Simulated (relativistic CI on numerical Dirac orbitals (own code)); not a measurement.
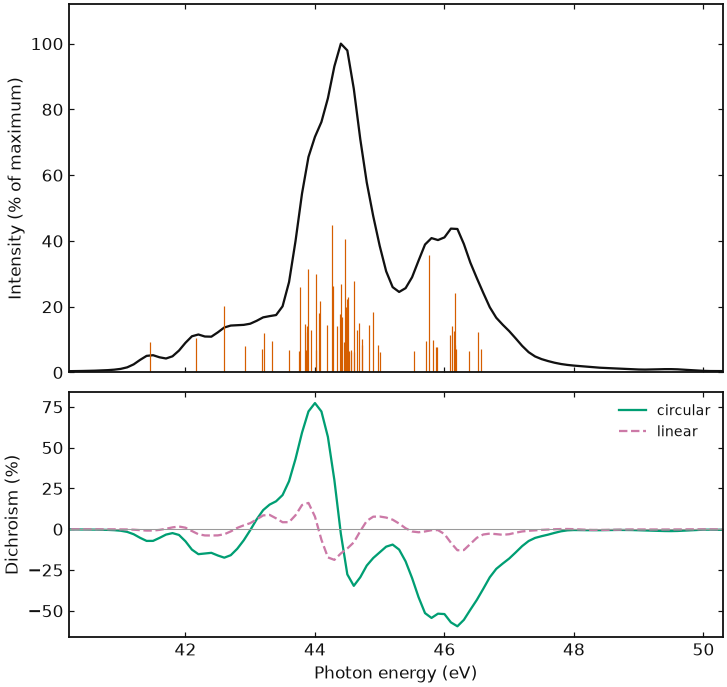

N₆,₇ X-ray absorption of Re⁴⁺ (rhenium, Z = 75), [Xe] 4f¹⁴ 5d³, in a field of Td symmetry with 10Dq = −3,800 cm⁻¹. Sticks are the strongest transitions, on a scale of their own. Multiplet model: relativistic Dirac–Coulomb–Breit theory, one configuration a step, Slater integrals scaled by 0.9, 80 K, Voigt broadening (Lorentzian 0.18 eV, Gaussian 0.3 eV full widths), computed with a radial Dirac CI code. Dichroism is for the ground state at zero temperature, magnetised by an exchange field of 10 meV on Sz (linear: z less the mean of x and y).

Give the peaks, the centroid and the ground-state spin.

The main maxima lie at 42.2 eV (12), 44.4 eV (100) and 46.1 eV (44), heights in % of the largest; the centroid is at 44.7 eV. The ground state has S = 1.42. The circular dichroism (Δm = −1 less Δm = +1) is largest at 44.0 eV, 77 % of the isotropic maximum. The magnetised ground state has ⟨Lz⟩ = 2.23 and ⟨Sz⟩ = −0.98.

Known limits: free-ion energies, so absolute edge positions are off by a few eV from solids.
